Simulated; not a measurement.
# States layer by layer in Al(511)

The density of states of Al(511), projected onto the atoms of each layer (PBE, 22 × 8 k-points in the plane). Symbols along the top name the layers, the dashed line is the Fermi level. The brightest or darkest 1 % of values share one colour.

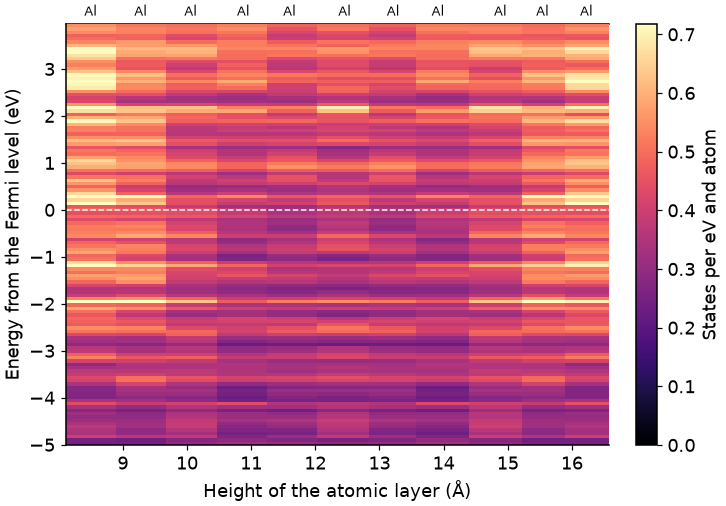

Within 1 eV of the Fermi level the lowest layer holds 0.54 states per eV and atom, the topmost 0.54 and the middle one 0.40. Near the lower face the layers keep the bulk's spacing, near the upper one they are relaxed.

Values given without a source come from calculations.

Measured cost: 48 s on 2 threads of AMD EPYC 9R45 (Zen 5), shared host (SCF and DOS, PBE, Al, 11 atoms, k-mesh 22×8×1, cutoff 420 eV).
